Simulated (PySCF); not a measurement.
**H₉O₄PSi₃ (SMILES O=P(O[SiH3])(O[SiH3])O[SiH3]): density, localisation and related maps**

```xyz
17

O    -0.0720   -1.9798    0.1710
P    -0.0538   -0.5647   -0.2481
O     0.8958    0.3807    0.6350
Si    1.7394   -0.0809    2.0355
O    -1.4754    0.1620   -0.1773
Si   -2.8937   -0.5162    0.4649
O     0.4395   -0.2666   -1.7266
Si    1.1874    1.0820   -2.4206
H     2.7223   -1.1471    1.7078
H     0.7750   -0.5402    3.0710
H     2.4336    1.1566    2.4782
H    -3.9011    0.5734    0.3809
H    -2.6658   -0.9077    1.8824
H    -3.3147   -1.6851   -0.3515
H     2.6320    1.0811   -2.0616
H     1.0132    0.9275   -3.8875
H     0.5290    2.3248   -1.9334
```

Geometry: PBE0-D3(BJ)/def2-SVP.

The calculation used PBE0/pcSseg-1, SCF density, gas phase, non-relativistic (PySCF).

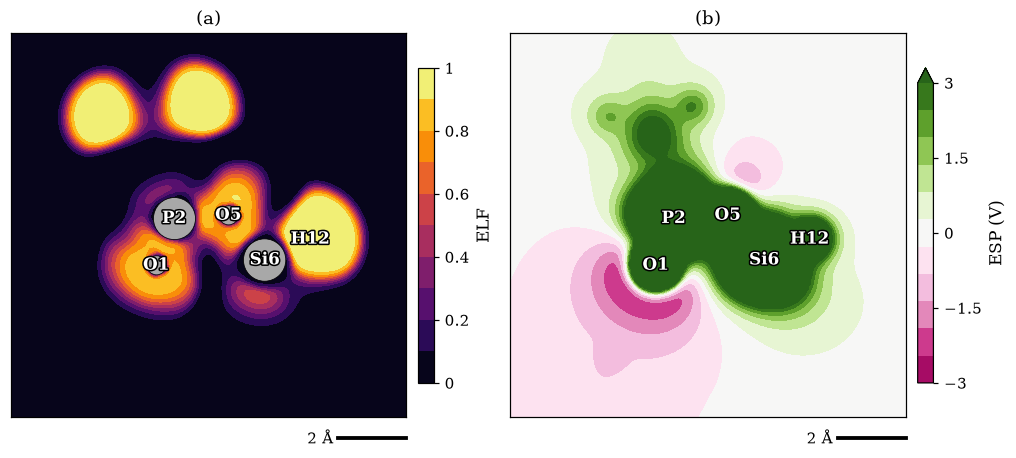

Figure 1. (a) electron localisation function; (b) electrostatic potential on the plane of atoms O1, P2 and O5. Grey discs cover the atomic cores in the ELF map.

**Describe what can be read from this map.**

The plane passes through O, P, Si and H nuclei.
P–O (1.48 Å): the ELF peaks at about 0.80 between the atoms, as expected for a short, strongly polar bond.
Si–O (1.70 Å): the ELF peaks at about 0.85 between the atoms, as expected for a shared but strongly polarised pair.
Si–H (1.49 Å): the ELF climbs to about 1 towards the hydrogen, as it does in any bond to H.
P–O (1.60 Å): the ELF peaks at about 0.85 between the atoms: a polar covalent bond.
The ELF also peaks beside O1 and O5, away from the bonds: lone-pair regions.
In this plane, outside the dense part of the molecule, the potential is most negative (−2.3 V) near O1.

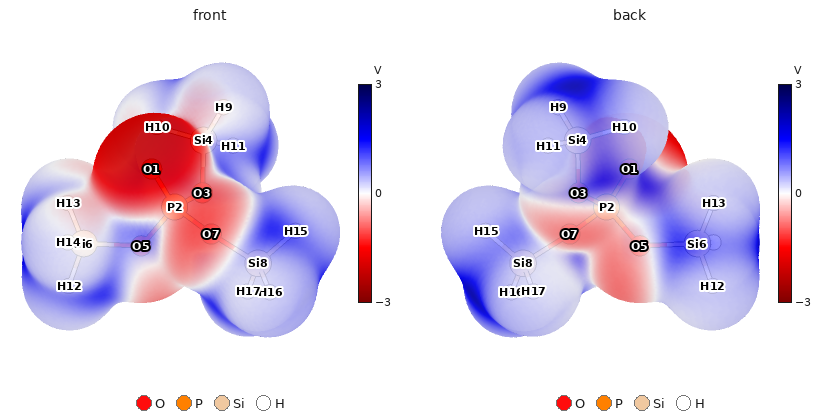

Figure 2. The molecular electrostatic potential painted on the density surface at 0.002 e/bohr³, seen from the front and from behind; red is negative and blue positive.

**Where is the surface potential most negative and most positive?**

The most negative region (about −2.0 V) lies over O1, the most positive (about +1.9 V) over Si4, Si6 and Si8. O1 is a likely acceptor of a hydrogen bond.

Run time: the PBE0/pcSseg-1 NMR shielding run behind this (17 atoms in its input) took 56 s of wall time on one thread of Arm Neoverse V1, with a peak memory of 1.1 GiB. The host was shared with other jobs.
